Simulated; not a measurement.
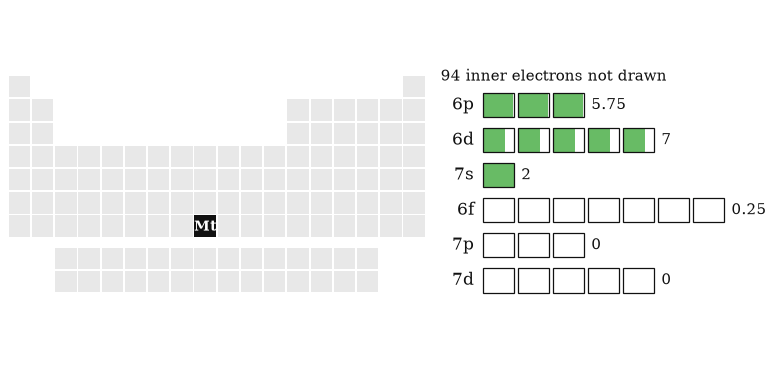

**Figure 1.** Left, the place of meitnerium in the periodic table; right, the outer shells as the input fills them: a box for each of the 2l + 1 orbitals, shaded by the share of the shell that is filled, with the electron count at the right.

## Atomic calculation for Mt

- system: Mt, configuration [Hg] 5f14 6p5.75 6d7 7s2 6f0.25 7p0 7d0.
- method: scalar-relativistic Kohn-Sham, PBEsol, spin-polarised, spherical densities, finite nucleus (a radial solver)

## The input
```
Z 109
configuration [Hg] 5f14 6p5.75 6d7 7s2 6f0.25 7p0 7d0
relativity scalar-relativistic
functional pbe_sol,pbe_sol
spin polarised
nucleus finite rms 6.0196 fm
c 137.035999084
```

Energies in input and log are in hartree, lengths in bohr (the nuclear radius in fm).

The run was one of a batch that the task file lists, launched with:
```bash
python <driver script> task.json out
```

## The program's output
```
1s      1   1.0000       -6556.73628433
2s      1   1.0000       -1316.91167365
2p      1   3.0000       -1008.91100121
3s      1   1.0000        -350.11435057
3p      1   3.0000        -267.58423946
3d      1   5.0000        -214.42304694
4s      1   1.0000         -98.29299397
4p      1   3.0000         -71.55204246
4d      1   5.0000         -51.31173449
4f      1   7.0000         -32.07971443
5s      1   1.0000         -24.68951746
5p      1   3.0000         -15.85994519
5d      1   5.0000          -8.59805925
5f      1   7.0000          -1.94439896
6s      1   1.0000          -4.23268811
6p      1   3.0000          -1.98020312
6d      1   5.0000          -0.32522897
7s      1   1.0000          -0.38561358
6f      1   0.2500          -0.00695979
7p      1   0.0000          -0.34535944
7d      1   0.0000          -0.08556092
1s      2   1.0000       -6556.73559201
2s      2   1.0000       -1316.90811280
2p      2   3.0000       -1008.90751087
3s      2   1.0000        -350.11262681
3p      2   3.0000        -267.58248106
3d      2   5.0000        -214.42036071
4s      2   1.0000         -98.28972340
4p      2   3.0000         -71.54896326
4d      2   5.0000         -51.30817637
4f      2   7.0000         -32.07632687
5s      2   1.0000         -24.68207705
5p      2   3.0000         -15.85328803
5d      2   5.0000          -8.59091038
5f      2   7.0000          -1.92913075
6s      2   1.0000          -4.20081401
6p      2   2.7500          -1.92563110
6d      2   2.0000          -0.26281453
7s      2   1.0000          -0.34018317
6f      2   0.0000          -0.03444364
7p      2   0.0000          -0.34535944
7d      2   0.0000          -0.08556092
Etot -43579.190712159805
Ekin 56355.63555897643
Encl -114959.6119305508
Eh 15662.818262644685
Exc -638.0326032301155
err 0.00014134922061201559
it 170
```

## Outcome

```tsv
quantity	value
outcome	not converged
total energy	−43579.1907 hartree
kinetic energy	56355.6356 hartree
electron–nucleus energy	−114959.6119 hartree
Hartree energy	15662.8183 hartree
exchange–correlation energy	−638.032603 hartree
SCF iterations	170
hardware	1 thread of Arm Neoverse N1, 69 GiB of memory available, shared host
wall time	4.9 s
```

## What went wrong

The run did not meet its convergence test in 170 iterations, so its last values are not results.
